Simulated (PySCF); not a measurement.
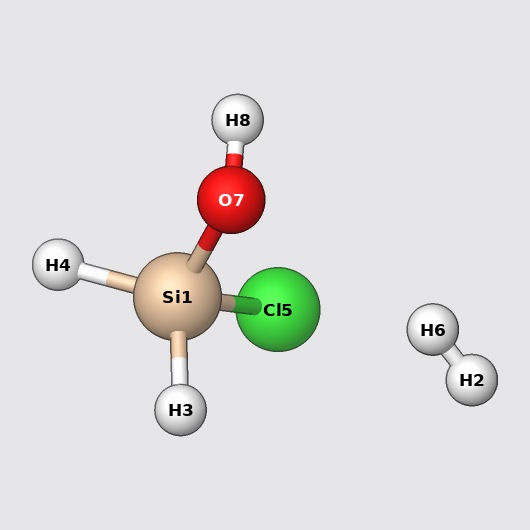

Computed geometry: PBE0-D4/def2-TZVP optimisation. No frequency run is at hand to confirm it as a minimum.

What are the angles H3–Si1–H4, H3–Si1–Cl5, H3–Si1–O7, H4–Si1–Cl5, H4–Si1–O7, Cl5–Si1–O7, Si1–O7–H8?

```
     angle  degrees
 H3–Si1–H4    112.7
H3–Si1–Cl5    108.7
 H3–Si1–O7    106.2
H4–Si1–Cl5    106.0
 H4–Si1–O7    111.9
Cl5–Si1–O7    111.3
 Si1–O7–H8    118.5
```

Cost: the PBE0-D4/def2-TZVP run behind this (8 atoms in its input) took 2.9 min (wall time) on 4 threads of Arm Neoverse V2. The host was shared with other jobs.
